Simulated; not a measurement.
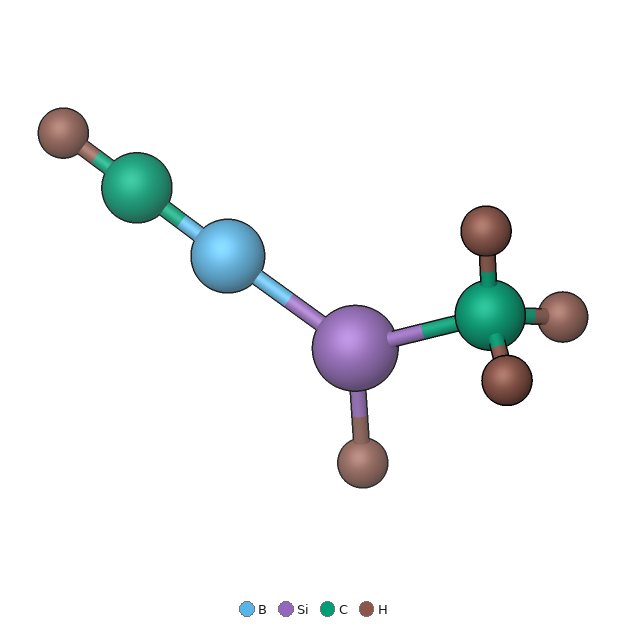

**Give the formula.**

C2H5BSi, 9 atoms: 2 carbon, 5 hydrogen, 1 boron and 1 silicon.

**Count the bonded pairs by element.**

4 C–H, 1 B–Si, 1 C–Si, 1 C–B, 1 Si–H. Sticks follow a distance rule.

**Give the symmetry (Schoenflies symbol).**

Cs.

**How many sets of symmetry-equivalent atoms are there?**

8: 1 B, 1 Si, 1 C, 1 C, 2 H, 1 H, 1 H, 1 H.

More results for the same structure follow; atom numbers are the same in all pictures, views and colours differ. Computed geometry: PBE0-D4/def2-TZVP optimisation. No frequency run is at hand to confirm it as a minimum.

## Geometry

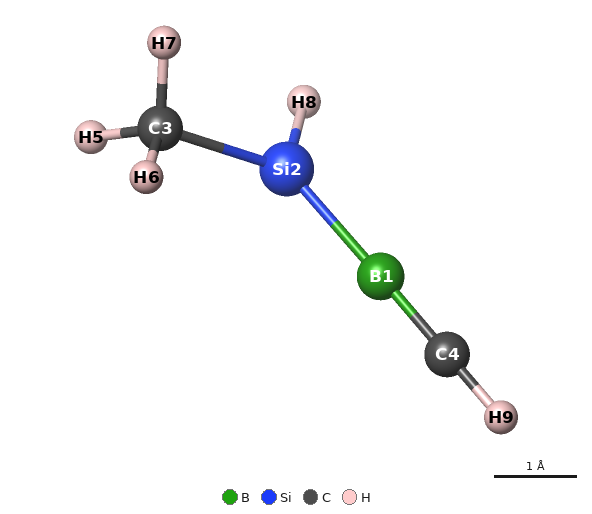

No frequency run is at hand to confirm it as a minimum.

List the bonds and their lengths.

| bond | length (Å) |
| --- | --- |
| B1–Si2 | 1.838 |
| B1–C4 | 1.328 |
| Si2–C3 | 1.853 |
| Si2–H8 | 1.485 |
| C3–H5 | 1.095 |
| C3–H6 | 1.090 |
| C3–H7 | 1.095 |
| C4–H9 | 1.071 |

## Electronic properties

No frequency run is at hand to confirm it as a minimum. Level of theory: RKS PBE0-D4/def2-TZVPP.

**What is the HOMO energy (Kohn–Sham orbital)?**

−6.18 eV.

**What is the dispersion correction?**

−14.5 kJ/mol.

**Estimate the LUMO energy (Kohn–Sham orbital).**

−3.03 eV.

## Dipole moment

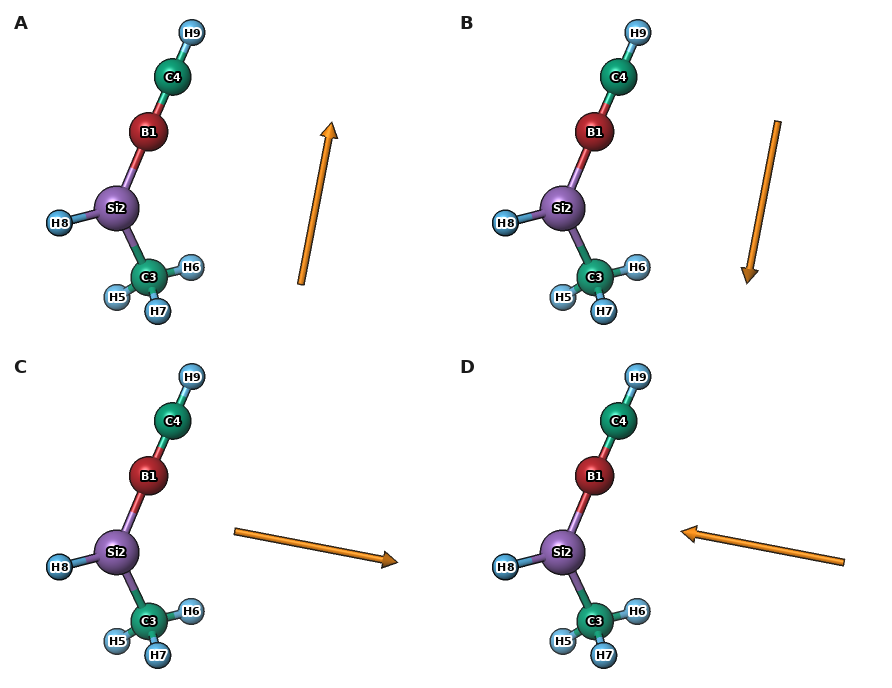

The same molecule four times, each with an arrow. No frequency run is at hand to confirm it as a minimum. Method: RKS PBE0-D4/def2-TZVP.

**Which arrow points along the dipole moment, from the negative to the positive end?**

B. The dipole moment is 3.73 D; it points from the side of H9 to the side of H5, H7 (the outermost atoms at the two ends).

## Charges

The questions are on Mulliken charges. No frequency run is at hand to confirm it as a minimum. Level of theory: RKS PBE0-D4/def2-TZVP.

**Which atom carries the highest charge (most positive or least negative)?**

Si2 (0.19 e).

**And the lowest?**

C3 (−0.47 e).

Give the Mulliken charges atom by atom.

```tsv
atom	value (e)
B1	−0.39
Si2	0.19
C3	−0.47
C4	0.00
H5	0.16
H6	0.17
H7	0.16
H8	0.02
H9	0.18
```

Mulliken values depend strongly on the basis set and can even reverse the polarity of a bond.

Wall-clock times with 9 atoms in the input: PBE0-D4/def2-TZVPP, 2.9 s; PBE0-D4/def2-TZVP, 1.9 min. They ran on 2 threads of Arm Neoverse V1. Launch command: `dft run in.yaml --threads 2 --pin off --events-out ev --progress --plain --max-ram 4352MiB`. Each time covers all that its run computed. The hosts were shared, and the program was a development build.
